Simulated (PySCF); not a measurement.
## SiF6: a changed input and its effect

System: SiF6, charge −2.
Method of run A: GIAO PBE0/pcSseg-1 NMR shielding, non-relativistic, IEF-PCM chloroform (PySCF 2.14.0).

The geometry comes from this level: PBE0-D3(BJ)/def2-SVP. Text and figures count atoms from 1; the logs count them from 0 in places.

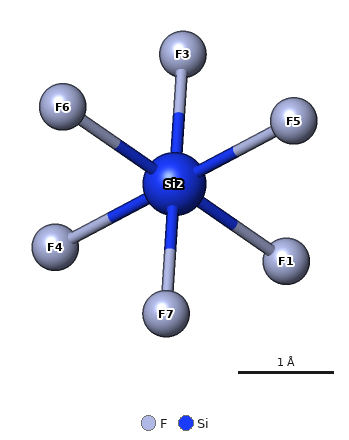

Fig. 1: The structure (ball-and-stick view, seen at a tilt; atoms are numbered from 1 in the order of the input).

**Input file, run A**
```
{"job": {"kind": "nmr", "xc": "PBE0", "basis": "pcSseg-1", "solvent": "chloroform", "pop": true}, "charge": -2, "multiplicity": 1}
F      0.497913    -0.619426    -1.555495
Si     0.235758    -0.051440     0.048938
F      1.755044     0.758193     0.011243
F     -0.531782     1.358799    -0.574692
F      1.003159    -1.462029     0.672316
F     -0.026403     0.516391     1.653287
F     -1.283493    -0.861225     0.086943
```

The first line tells a small driver script what to run in PySCF; the rest is the geometry in Å.

Launched with:
```bash
OMP_NUM_THREADS=1 python <driver script> task.json out
```

Hardware: 1 CPU thread, shared host.

**Output (run A)**
```
coarse grid: 8144 points
cycle   1  E = -888.0643953674  dE =  9.872e-02  |g| = 1.300e+00  |ddm| = 2.319e+00
cycle   2  E = -887.9267582730  dE =  1.376e-01  |g| = 1.690e+00  |ddm| = 1.470e+00
cycle   3  E = -888.3118525356  dE = -3.851e-01  |g| = 3.265e-02  |ddm| = 8.191e-01
cycle   4  E = -888.3119990691  dE = -1.465e-04  |g| = 1.382e-02  |ddm| = 3.739e-02
cycle   5  E = -888.3120322742  dE = -3.321e-05  |g| = 1.310e-03  |ddm| = 1.145e-02
cycle   6  E = -888.3120324504  dE = -1.761e-07  |g| = 2.198e-04  |ddm| = 6.066e-04
final grid: 81552 points
cycle   7  E = -888.3803425699  dE = -2.059e-05  |g| = 1.747e-03  |ddm| = 8.417e-03
cycle   8  E = -888.3803426600  dE = -9.015e-08  |g| = 1.391e-03  |ddm| = 1.793e-03
cycle   9  E = -888.3803428843  dE = -2.243e-07  |g| = 4.106e-04  |ddm| = 8.832e-04
cycle  10  E = -888.3803429057  dE = -2.143e-08  |g| = 6.490e-05  |ddm| = 1.958e-04
cycle  11  E = -888.3803429062  dE = -4.825e-10  |g| = 2.961e-05  |ddm| = 4.890e-05
converged SCF energy = -888.3803429062

GIAO shielding tensors (ppm)
atom      isotropic    diamagn.    paramagn.     s11        s22        s33       span
  0 F      334.342     477.449    -143.106    287.419    287.435    428.173    140.754
  1 Si     526.480     867.254    -340.775    526.440    526.494    526.505      0.066
  2 F      334.345     477.095    -142.751    287.410    287.459    428.165    140.755
  3 F      334.370     477.799    -143.429    287.428    287.448    428.234    140.806
  4 F      334.360     477.142    -142.781    287.411    287.422    428.247    140.836
  5 F      334.346     477.476    -143.131    287.424    287.455    428.158    140.734
  6 F      334.336     477.830    -143.494    287.397    287.444    428.168    140.771
```

The input of run B differs as follows (lines with − go, lines with + come):
```diff
-"solvent": "chloroform"
-"pop": true
+"solvent": "tetrahydrofuran"
+"pop": false
```

Predict how the results change.

The total energy of run B is 17.2 kcal/mol lower: the change of the electrostatic solvation energy at this fixed geometry, without cavity or dispersion terms. The HOMO goes from −6.30 to −7.05 eV. The LUMO goes from 6.56 to 5.81 eV. Of all shieldings, the largest change is that of Si2, by −0.1 ppm. The number of SCF iterations is the same.

**Output (run B)**
```
coarse grid: 8144 points
cycle   1  E = -888.0916443915  dE =  7.150e-02  |g| = 1.301e+00  |ddm| = 2.319e+00
cycle   2  E = -887.9537565225  dE =  1.379e-01  |g| = 1.691e+00  |ddm| = 1.471e+00
cycle   3  E = -888.3392461135  dE = -3.855e-01  |g| = 3.233e-02  |ddm| = 8.197e-01
cycle   4  E = -888.3393889123  dE = -1.428e-04  |g| = 1.364e-02  |ddm| = 3.690e-02
cycle   5  E = -888.3394213874  dE = -3.248e-05  |g| = 1.302e-03  |ddm| = 1.135e-02
cycle   6  E = -888.3394215620  dE = -1.745e-07  |g| = 2.154e-04  |ddm| = 6.020e-04
final grid: 81552 points
cycle   7  E = -888.4077307506  dE = -2.060e-05  |g| = 1.745e-03  |ddm| = 8.417e-03
cycle   8  E = -888.4077308401  dE = -8.954e-08  |g| = 1.390e-03  |ddm| = 1.789e-03
cycle   9  E = -888.4077310642  dE = -2.241e-07  |g| = 4.107e-04  |ddm| = 8.809e-04
cycle  10  E = -888.4077310856  dE = -2.144e-08  |g| = 6.467e-05  |ddm| = 1.957e-04
cycle  11  E = -888.4077310861  dE = -4.800e-10  |g| = 2.954e-05  |ddm| = 4.880e-05
converged SCF energy = -888.4077310861

GIAO shielding tensors (ppm)
atom      isotropic    diamagn.    paramagn.     s11        s22        s33       span
  0 F      334.281     477.420    -143.139    287.358    287.373    428.112    140.755
  1 Si     526.333     867.279    -340.945    526.291    526.350    526.360      0.069
  2 F      334.283     477.067    -142.784    287.351    287.395    428.104    140.753
  3 F      334.311     477.771    -143.460    287.370    287.389    428.174    140.804
  4 F      334.302     477.115    -142.813    287.354    287.364    428.187    140.833
  5 F      334.284     477.448    -143.163    287.363    287.393    428.098    140.734
  6 F      334.275     477.801    -143.527    287.338    287.379    428.107    140.769
```

**The two runs side by side**

| quantity | run A | run B |
| --- | --- | --- |
| outcome | converged | converged |
| total energy (hartree) | −888.380343 | −888.407731 |
| HOMO (eV) | −6.30 | −7.05 |
| LUMO (eV) | 6.56 | 5.81 |
| shielding of F1 (ppm) | 334.3 | 334.3 |
| shielding of Si2 (ppm) | 526.5 | 526.3 |
| shielding of F3 (ppm) | 334.3 | 334.3 |
| shielding of F4 (ppm) | 334.4 | 334.3 |
| shielding of F5 (ppm) | 334.4 | 334.3 |
| shielding of F6 (ppm) | 334.3 | 334.3 |
| shielding of F7 (ppm) | 334.3 | 334.3 |
| SCF iterations | 11 | 11 |
| basis functions | 126 | 126 |
| wall time (shared host) | 26 s | 20 s |

Hardware for the timed runs behind this: one thread of Intel Xeon at 2.5 GHz. The machines were shared with other jobs.
